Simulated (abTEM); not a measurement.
# Intensity of 1 −1 1 against tilt in GaFe₃

GaFe₃ in the cubic space group Pm3̄m; a = 3.668 Å. A beam of 300 keV electrons is tilted in steps through the Bragg condition of 1 −1 1 (1.0 on the axis, a tilt of 4.65 mrad), in a multislice simulation (abTEM) with the atoms at rest. It is also turned 37 mrad off the zone axis [110], so that at the Bragg condition 73 % or more of the intensity stays in the row of reflections through the direct beam and 1 −1 1.

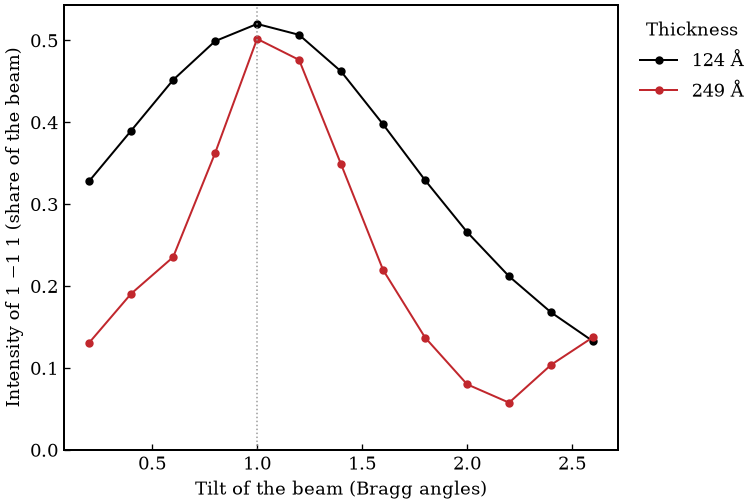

Behind 124 Å the curve is a single broad hump of 52 %. Behind 249 Å the highest value shown is 50 %, at the Bragg condition. The run says nothing on whether this crystal structure is the stable one.

The run (abTEM, rocking curves, GaFe3) took 33 s on 1 thread of Arm Neoverse N1, shared host.
